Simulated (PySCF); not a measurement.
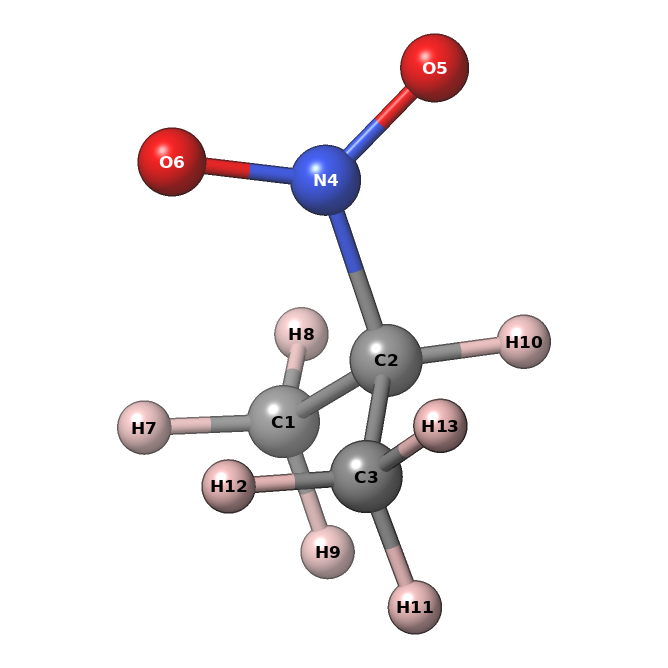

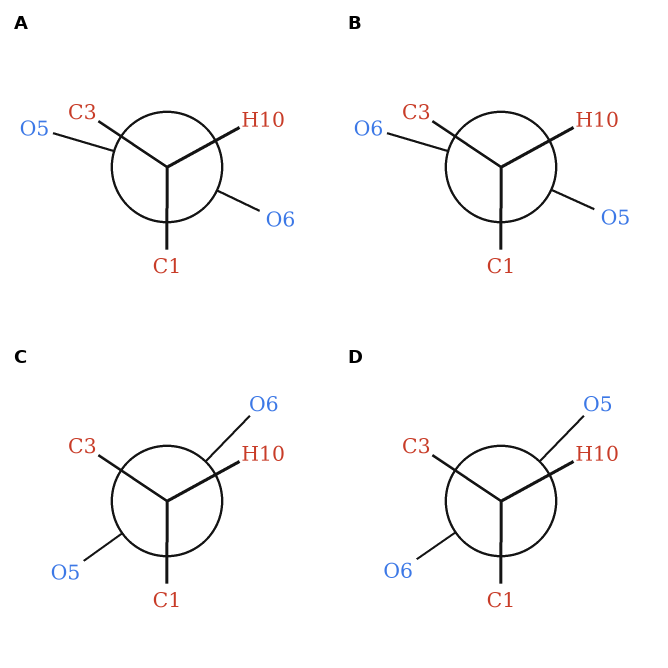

Atoms fade into the background with distance from the viewer. Bonds that would overlap in a projection are set slightly apart. Computed geometry: PBE0-D3(BJ)/def2-SVP optimisation. No frequency run is at hand to confirm it as a minimum.

Q: Which Newman projection shows the view along C2–N4, with C2 in front?

A: D. The torsion angle C1–C2–N4–O5 is −126°, anticlinal.

Timing: the PBE0-D3(BJ)/def2-SVP geometry optimisation behind this (13 atoms in its input) needed 36 s of wall time on one thread of Arm Neoverse V1, with a peak memory of 0.51 GiB. The host was shared with other jobs, which can slow a run.
